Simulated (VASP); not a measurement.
# A VASP study of WSe2 (r2SCAN + rVV10): structure first, properties next, part 2 of 11

Aim: relax WSe2 with r2SCAN + rVV10, compute its properties on that cell and hold them against experiment. The start is a cell from a database of measured crystal structures.

VASP 6.6.1, plane waves and PAW; the level of theory is named at each step.

So far: Starting point; Relaxing cell and atoms (r2SCAN + rVV10).

The database entry behind the starting cell differs from later determinations by our own check (a about 0.2 % long), so it need not match the best structure at ambient conditions.

**2. Relaxing cell and atoms (r2SCAN + rVV10) (continued)**

Level of this step: r2SCAN with rVV10; plane waves and PAW (W, Se) (VASP).

OUTCAR, selected parts (step 2):

```text
ion  position               nearest neighbor table
   1  0.333  0.667  0.250-   4 2.53   6 2.53   4 2.53   6 2.53   4 2.53   6 2.53
   2  0.667  0.333  0.750-   3 2.53   5 2.53   3 2.53   5 2.53   3 2.53   5 2.53
   3  0.333  0.667  0.621-   2 2.53   2 2.53   2 2.53
   4  0.667  0.333  0.121-   1 2.53   1 2.53   1 2.53
   5  0.333  0.667  0.879-   2 2.53   2 2.53   2 2.53
   6  0.667  0.333  0.379-   1 2.53   1 2.53   1 2.53

  LATTYP: Found a hexagonal cell.
 ALAT       =     3.2900000000
 C/A-ratio  =     3.9422492401

 Subroutine GETGRP returns: Found 24 space group operations
 (whereof 12 operations were pure point group operations)

The static configuration has the point symmetry D_3d.
 The point group associated with its full space group is D_6h.

 Found     24 irreducible k-points:

   k-points           NKPTS =     24   k-points in BZ     NKDIM =     24   number of bands    NBANDS=     24

   dimension x,y,z NGX =    24 NGY =   24 NGZ =   90
   dimension x,y,z NGXF=    48 NGYF=   48 NGZF=  180

   ENCUT  =  400.0 eV  29.40 Ry    5.42 a.u.   5.37  5.37 21.15*2*pi/ulx,y,z

   NELECT =      36.0000    total number of electrons

 k-points in reciprocal lattice and weights: Automatic mesh
   0.00000000  0.00000000  0.00000000       0.006
   0.11111111  0.00000000  0.00000000       0.037
   0.22222222 -0.00000000  0.00000000       0.037
   0.33333333  0.00000000  0.00000000       0.037
   0.44444444 -0.00000000  0.00000000       0.037
   0.11111111  0.11111111  0.00000000       0.037
   0.22222222  0.11111111  0.00000000       0.074
   0.33333333  0.11111111  0.00000000       0.074
   0.44444444  0.11111111  0.00000000       0.037
[...]
0.33333333  0.22222222  0.50000000       0.074
   0.33333333  0.33333333  0.50000000       0.012

 average (electrostatic) potential at core
       1 -46.7421       2 -46.7421       3 -57.9465       4 -57.9465       5 -57.9465
       6 -57.9465

 E-fermi :   5.1333

 k-point     1 :       0.0000    0.0000    0.0000
  band No.  band energies     occupation
    ...
     14       3.2582      2.00000
     15       3.2582      2.00000
     16       3.6363      2.00000
     17       3.8400      2.00000
     18       4.8982      2.00000
     19       7.6863      0.00000
     20       7.6863      0.00000
     21       7.7292      0.00000
     22       7.7292      0.00000
     23       7.7959      0.00000
    ...

 k-point     2 :       0.1111    0.0000    0.0000
  band No.  band energies     occupation
    ...
     14       2.9546      2.00000
     15       3.1495      2.00000
     16       3.8597      2.00000
     17       3.8876      2.00000
     18       4.6003      2.00000
     19       7.2018      0.00000
     20       7.3943      0.00000
     21       7.5106      0.00000
     22       7.5141      0.00000
     23       7.5406      0.00000
    ...

 k-point     3 :       0.2222   -0.0000    0.0000
  band No.  band energies     occupation
    ...
     14       2.6825      2.00000
     15       2.7352      2.00000
     16       3.4451      2.00000
     17       3.6794      2.00000
     18       3.8306      2.00000
     19       6.4324      0.00000
     20       7.1015      0.00000
     21       7.2710      0.00000
     22       7.3200      0.00000
     23       7.3206      0.00000
    ...

  Total        0.0420460      0.0420460     -0.0168099      0.0000000      0.0000000      0.0000000
  in kB        0.5437353      0.5437353     -0.2173838      0.0000000      0.0000000      0.0000000
  external PRESSURE =       0.2900290 kB  Pullay stress =       0.0000000 kB

  energy-cutoff  :      400.00
  volume of cell :      123.89
      direct lattice vectors                 reciprocal lattice vectors
     3.297182421  0.000000000 -0.000000000     0.303289255  0.175104133 -0.000000000
    -1.648591211  2.855443738  0.000000000    -0.000000000  0.350208266 -0.000000000
    -0.000000000  0.000000000 13.159239271     0.000000000  0.000000000  0.075992235

 POSITION                                       TOTAL-FORCE (eV/Angst)
 -----------------------------------------------------------------------------------
     -0.00000      1.90363      3.28981        -0.000000      0.000000     -0.000000
      1.64859      0.95181      9.86943         0.000000     -0.000000     -0.000000
     -0.00000      1.90363      8.20434        -0.000000      0.000000     -0.000257
      1.64859      0.95181      1.62472         0.000000     -0.000000     -0.000257
     -0.00000      1.90363     11.53452         0.000000     -0.000000      0.000257
      1.64859      0.95181      4.95490         0.000000     -0.000000      0.000257
 -----------------------------------------------------------------------------------
    total drift:                               -0.000000      0.000000     -0.000000

  FREE ENERGIE OF THE ION-ELECTRON SYSTEM (eV)
  ---------------------------------------------------
  free  energy   TOTEN  =      -163.0245435878 eV

  energy  without entropy=     -163.0245435878  energy(sigma->0) =     -163.02454359

 reached required accuracy - stopping structural energy minimisation

 total charge
# of ion       s       p       d       tot
------------------------------------------
    1        0.514   0.628   4.192   5.334
    2        0.514   0.628   4.192   5.334
    3        1.474   2.393   0.071   3.937
    4        1.474   2.393   0.071   3.937
    5        1.474   2.393   0.071   3.937
    6        1.474   2.393   0.071   3.937
--------------------------------------------------
tot          6.921  10.828   8.666  26.415

[... 3 further parts left out ...]
```

CONTCAR:

```
WSe2
   1.00000000000000
     3.2971824212019984    0.0000000000000000   -0.0000000000000000
    -1.6485912106009992    2.8554437377219273    0.0000000000000000
    -0.0000000000000000    0.0000000000000000   13.1592392705933143
  W               Se
     2     4
Direct
     0.3333333332999970    0.6666666667000030    0.2500000000000000
     0.6666666667000030    0.3333333332999970    0.7500000000000000
     0.3333333332999970    0.6666666667000030    0.6234663120261100
     0.6666666667000030    0.3333333332999970    0.1234663120261101
     0.3333333332999970    0.6666666667000030    0.8765336879738900
     0.6666666667000030    0.3333333332999970    0.3765336879738900
```

The gap is read on the k-mesh alone, so it is an upper bound where the band edges lie off the mesh. The PAW data sets were made with PBE, which is usual practice but a small mismatch for other functionals. The data set W keeps the semicore shell frozen, which is cheaper and a little less accurate. The run keeps the 24 symmetry operations of its start, so it cannot find a distortion of lower symmetry.

The steps of the relaxation:

```csv
step,energy less that of the first step (eV),largest force (eV/Å),pressure (GPa),volume (Å³)
1,0.0000,0.1467,0.14,121.58
2,-0.0028,0.0038,0.46,121.89
3,-0.0028,0.0106,0.44,121.88
4,-0.0037,0.0818,-0.48,122.99
5,-0.0040,0.0603,-0.20,122.65
6,-0.0059,0.0408,-0.11,122.94
7,-0.0080,0.0174,0.17,123.74
8,-0.0072,0.0676,-0.50,124.48
9,-0.0081,0.0003,0.03,123.89
```

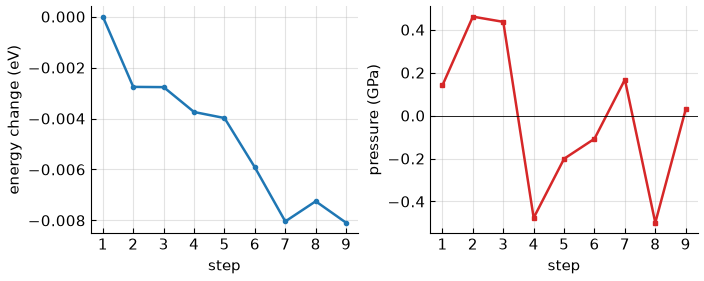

Energy and pressure along the relaxation.

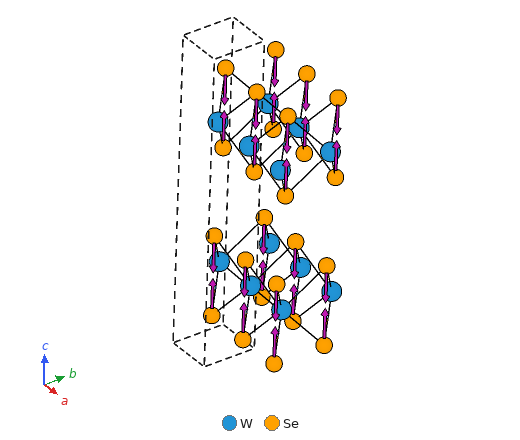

Displacements in the relaxation, exaggerated, measured against the changing cell; the longest in the cell stands for 0.03 Å. 3×2×1 cells are drawn.

```csv
"conventional cell, symmetrised",before,after,change
a (Å),3.290,3.297,+0.2 %
b (Å),3.290,3.297,+0.2 %
c (Å),12.970,13.159,+1.5 %
volume (Å³/atom),20.26,20.65,+1.9 %
```

The atoms that moved most (Å, as changes of fractional coordinates times the final cell):

```csv
atom,dx,dy,dz,length
Se6,0.000,0.000,-0.032,0.032
Se4,0.000,0.000,0.032,0.032
Se3,0.000,0.000,0.032,0.032
Se5,0.000,0.000,-0.032,0.032
```

The relaxed structure:

```xyz
6
Lattice="3.2972 0.0000 0.0000 -1.6486 2.8554 0.0000 0.0000 0.0000 13.1592" Properties=species:S:1:pos:R:3 pbc="T T T"
W     0.0000    1.9036    3.2898
W     1.6486    0.9518    9.8694
Se    0.0000    1.9036    8.2043
Se    1.6486    0.9518    1.6247
Se    0.0000    1.9036   11.5345
Se    1.6486    0.9518    4.9549
```

This step gave:

- electrons: 36
- bands: 24
- irreducible k-points: 24
- symmetry operations: 24
- free energy (TOTEN): -163.0245 eV
- Fermi energy: 5.133 eV
- pressure: 0.02900 GPa
- metallic: no
- valence top at k: 0, 0, 0
- conduction bottom at k: 0.2222, 0.1111, 0
- least direct gap at k: 0.3333, 0.3333, 0
- SCF cycles over all ionic steps: 67
- gap on the k-mesh: 1.240 eV
- least direct gap on the k-mesh: 1.614 eV

It ends with forces under 0.001 eV/Å and a pressure of 0.03 GPa. The volume lies +1.9 % from that of the database's start.

**3. Second relaxation**

The basis stayed that of the start cell while the cell moved. A rerun from the cell reached resets it; the error of the finite cutoff stays.

File INCAR:

```
SYSTEM = WSe2
PREC = Accurate
ENCUT = 400
EDIFF = 1E-06
NELM = 100
ISMEAR = 0
SIGMA = 0.05
LREAL = .FALSE.
ALGO = Normal
METAGGA = R2SCAN
LUSE_VDW = .TRUE.
IVDW_NL = 2
BPARAM = 11.95
CPARAM = 0.0093
LASPH = .TRUE.
NBANDS = 24
LORBIT = 11
LWAVE = .FALSE.
LCHARG = .FALSE.
KPAR = 4
IBRION = 2
NSW = 60
ISIF = 3
EDIFFG = -0.01
```

File POSCAR:

```
WSe2
1.0
    3.2971824212      0.0000000000      0.0000000000
   -1.6485912106      2.8554437377      0.0000000000
    0.0000000000      0.0000000000     13.1592392706
W Se
2 4
Direct
    0.3333333333      0.6666666667      0.2500000000
    0.6666666667      0.3333333333      0.7500000000
    0.3333333333      0.6666666667      0.6234663120
    0.6666666667      0.3333333333      0.1234663120
    0.3333333333      0.6666666667      0.8765336880
    0.6666666667      0.3333333333      0.3765336880
```

File KPOINTS:

```
Automatic mesh
0
Gamma
9 9 2
0 0 0
```

PAW data sets: W and Se (PBE family, release 64).

Run with:

```
mpirun -np 4 vasp_std
```

The log of the run:

```text
[banner, memory and clock lines left out]
running    4 mpi-ranks, on    1 nodes
 distrk:  each k-point on    1 cores,    4 groups
 distr:  one band on    1 cores,    1 groups

 POSCAR found type information on POSCAR W Se
 POSCAR found :  2 types and       6 ions
 [... a notice as in an earlier step ...]

 [... a notice as in an earlier step ...]

 LDA part: xc-table for (None), standard interpolation
 POSCAR, INCAR and KPOINTS ok, starting setup
 FFT: planning ... GRIDC
 FFT: planning ... GRID_SOFT
 FFT: planning ... GRID
 WAVECAR not read
 entering main loop
       N       E                     dE             d eps       ncg     rms          rms(c)
Total rVV10 correction in eV:      0.7225906    50.8315464
Total rVV10 correction in eV:      0.7225906    50.8315464
Total rVV10 correction in eV:      0.7225906    50.8315464
Total rVV10 correction in eV:      0.7225906    50.8315464
DAV:   1     0.424474554655E+02    0.42447E+02   -0.13936E+04  1152   0.110E+03
DAV:   2    -0.155006722437E+03   -0.19745E+03   -0.18954E+03  1584   0.244E+02
DAV:   3    -0.168035227942E+03   -0.13029E+02   -0.12934E+02  1568   0.638E+01
DAV:   4    -0.168264114114E+03   -0.22889E+00   -0.22796E+00  1544   0.889E+00
DAV:   5    -0.168269281918E+03   -0.51678E-02   -0.51638E-02  1584   0.109E+00    0.290E+01
Total rVV10 correction in eV:      0.7246450    50.8315459
Total rVV10 correction in eV:      0.7246450    50.8315459
Total rVV10 correction in eV:      0.7246450    50.8315459
Total rVV10 correction in eV:      0.7246450    50.8315459
DAV:   6    -0.163310981542E+03    0.49583E+01   -0.10201E+01  1624   0.160E+01    0.124E+01
Total rVV10 correction in eV:      0.7235316    50.8315459
Total rVV10 correction in eV:      0.7235316    50.8315459
Total rVV10 correction in eV:      0.7235316    50.8315459
Total rVV10 correction in eV:      0.7235316    50.8315459
DAV:   7    -0.163203815008E+03    0.10717E+00   -0.46349E+00  1568   0.124E+01    0.910E+00
Total rVV10 correction in eV:      0.7309531    50.8315459
Total rVV10 correction in eV:      0.7309531    50.8315459
Total rVV10 correction in eV:      0.7309531    50.8315459
Total rVV10 correction in eV:      0.7309531    50.8315459
DAV:   8    -0.163022225579E+03    0.18159E+00   -0.70054E-01  1624   0.541E+00    0.962E-01
Total rVV10 correction in eV:      0.7340476    50.8315459
Total rVV10 correction in eV:      0.7340476    50.8315459
Total rVV10 correction in eV:      0.7340476    50.8315459
Total rVV10 correction in eV:      0.7340476    50.8315459
DAV:   9    -0.163023539911E+03   -0.13143E-02   -0.59757E-02  1488   0.147E+00    0.923E-01
Total rVV10 correction in eV:      0.7380599    50.8315459
Total rVV10 correction in eV:      0.7380599    50.8315459
Total rVV10 correction in eV:      0.7380599    50.8315459
Total rVV10 correction in eV:      0.7380599    50.8315459
DAV:  10    -0.163025856952E+03   -0.23170E-02   -0.13026E-02  1360   0.637E-01    0.218E-01
Total rVV10 correction in eV:      0.7376811    50.8315459
Total rVV10 correction in eV:      0.7376811    50.8315459
Total rVV10 correction in eV:      0.7376811    50.8315459
Total rVV10 correction in eV:      0.7376811    50.8315459
DAV:  11    -0.163025753949E+03    0.10300E-03   -0.85258E-04  1592   0.196E-01    0.356E-01
Total rVV10 correction in eV:      0.7384050    50.8315459
Total rVV10 correction in eV:      0.7384050    50.8315459
Total rVV10 correction in eV:      0.7384050    50.8315459
Total rVV10 correction in eV:      0.7384050    50.8315459
DAV:  12    -0.163025765386E+03   -0.11437E-04   -0.24350E-04  1592   0.107E-01    0.555E-02
Total rVV10 correction in eV:      0.7382195    50.8315459
Total rVV10 correction in eV:      0.7382195    50.8315459
Total rVV10 correction in eV:      0.7382195    50.8315459
Total rVV10 correction in eV:      0.7382195    50.8315459
DAV:  13    -0.163025773152E+03   -0.77665E-05   -0.34739E-05  1496   0.350E-02    0.305E-02
Total rVV10 correction in eV:      0.7382351    50.8315459
Total rVV10 correction in eV:      0.7382351    50.8315459
Total rVV10 correction in eV:      0.7382351    50.8315459
Total rVV10 correction in eV:      0.7382351    50.8315459
DAV:  14    -0.163025772979E+03    0.17362E-06   -0.35332E-06  1432   0.118E-02
Total rVV10 correction in eV:      0.7382367    50.8315459
Total rVV10 correction in eV:      0.7382367    50.8315459
Total rVV10 correction in eV:      0.7382367    50.8315459
Total rVV10 correction in eV:      0.7382367    50.8315459
Total rVV10 correction in eV:      0.7382536    50.8315459
Total rVV10 correction in eV:      0.7382536    50.8315459
Total rVV10 correction in eV:      0.7382536    50.8315459
Total rVV10 correction in eV:      0.7382536    50.8315459
   1 F= -.16302577E+03 E0= -.16302577E+03  d E =-.163026E+03
 curvature:   0.00 expect dE= 0.000E+00 dE for cont linesearch  0.000E+00
 trial: gam= 0.00000 g(F)=  0.309E-07 g(S)=  0.412E-04 ort = 0.000E+00 (trialstep = 0.100E+01)
 search vector abs. value=  0.412E-04
 reached required accuracy - stopping structural energy minimisation
```

The job ended after 1.9 min (4 MPI ranks of Intel Xeon 6975P-C (Granite Rapids), shared host; peak memory 1.8 GiB).

From OUTCAR (step 3):

```text
  LATTYP: Found a hexagonal cell.
 ALAT       =     3.2971824212
 C/A-ratio  =     3.9910558742

 Found     24 irreducible k-points:

   ENCUT  =  400.0 eV  29.40 Ry    5.42 a.u.   5.38  5.38 21.46*2*pi/ulx,y,z

   NELECT =      36.0000    total number of electrons

 E-fermi :   5.1340

 k-point     1 :       0.0000    0.0000    0.0000
  band No.  band energies     occupation
    ...
     14       3.2584      2.00000
     15       3.2584      2.00000
     16       3.6363      2.00000
     17       3.8402      2.00000
     18       4.8984      2.00000
     19       7.6864      0.00000
     20       7.6865      0.00000
     21       7.7293      0.00000
     22       7.7294      0.00000
     23       7.7960      0.00000
    ...

 k-point     2 :       0.1111    0.0000    0.0000
  band No.  band energies     occupation
    ...
     14       2.9549      2.00000
     15       3.1497      2.00000
     16       3.8599      2.00000
     17       3.8874      2.00000
     18       4.6005      2.00000
     19       7.2019      0.00000
     20       7.3944      0.00000
     21       7.5108      0.00000
     22       7.5142      0.00000
     23       7.5407      0.00000
    ...

  Total        0.0490673      0.0490673     -0.0175013      0.0000000      0.0000000      0.0000000
  in kB        0.6345353      0.6345353     -0.2263262      0.0000000      0.0000000      0.0000000
  external PRESSURE =       0.3475815 kB  Pullay stress =       0.0000000 kB

  energy-cutoff  :      400.00
  volume of cell :      123.89
      direct lattice vectors                 reciprocal lattice vectors
     3.297182421  0.000000000  0.000000000     0.303289255  0.175104133  0.000000000
    -1.648591211  2.855443738  0.000000000     0.000000000  0.350208266  0.000000000
     0.000000000  0.000000000 13.159239271     0.000000000  0.000000000  0.075992235

 POSITION                                       TOTAL-FORCE (eV/Angst)
 -----------------------------------------------------------------------------------
     -0.00000      1.90363      3.28981         0.000000     -0.000000     -0.000000
      1.64859      0.95181      9.86943        -0.000000      0.000000     -0.000000
     -0.00000      1.90363      8.20434        -0.000000     -0.000000      0.000400
      1.64859      0.95181      1.62472         0.000000      0.000000      0.000400
     -0.00000      1.90363     11.53452        -0.000000     -0.000000     -0.000400
      1.64859      0.95181      4.95490         0.000000      0.000000     -0.000400
 -----------------------------------------------------------------------------------
    total drift:                               -0.000000      0.000000     -0.000000

  FREE ENERGIE OF THE ION-ELECTRON SYSTEM (eV)
  ---------------------------------------------------
  free  energy   TOTEN  =      -163.0257729786 eV

  energy  without entropy=     -163.0257729786  energy(sigma->0) =     -163.02577298

 total charge
# of ion       s       p       d       tot
------------------------------------------
    1        0.514   0.628   4.191   5.333
    2        0.514   0.628   4.191   5.333
    3        1.473   2.393   0.071   3.937
    4        1.473   2.393   0.071   3.937
    5        1.473   2.393   0.071   3.937
    6        1.473   2.393   0.071   3.937
--------------------------------------------------
tot          6.921  10.829   8.665  26.415

[... 5 parts as in an earlier step ...]

[... 7 further parts left out ...]
```

CONTCAR:

```
WSe2
   1.00000000000000
     3.2971824212000000    0.0000000000000000    0.0000000000000000
    -1.6485912106000000    2.8554437376999999    0.0000000000000000
     0.0000000000000000    0.0000000000000000   13.1592392706000005
  W               Se
     2     4
Direct
     0.3333333332999970    0.6666666667000030    0.2500000000000000
     0.6666666667000030    0.3333333332999970    0.7500000000000000
     0.3333333332999970    0.6666666667000030    0.6234663119999979
     0.6666666667000030    0.3333333332999970    0.1234663119999979
     0.3333333332999970    0.6666666667000030    0.8765336880000021
     0.6666666667000030    0.3333333332999970    0.3765336880000021
```

Little changed from the start: no atom moved by 0.005 Å and no cell edge by 0.1 %.

Numbers from this step:

```
free energy (TOTEN)             : -163.0258 eV
Fermi energy                    : 5.134 eV
pressure                        : 0.03476 GPa
SCF cycles over all ionic steps : 14
```

It ends with forces under 0.001 eV/Å and a pressure of 0.03 GPa. The volume moved by under 0.01 %: the run met its threshold at the first step.

(Continued in part 3 of 11.)

[Lines on the potential files, build, host, timing and source positions are cut from VASP's logs without a mark.]

[Logs are printed without paths, hosts, clocks, repeated set-up lines and the standing remarks that a program may print on its own settings, such as how far it seeks lower states.]

[Hosts, paths, dates, database ids (printed as entryN), source tags and the programs' standing remarks are cut or masked in the printed files.]

[A measured line is paired with the nearest computed mode of its activity, which favours agreement.]

[In band tables of VASP the shares of atoms and orbitals are scaled to a sum of 1 inside the atoms' spheres.]
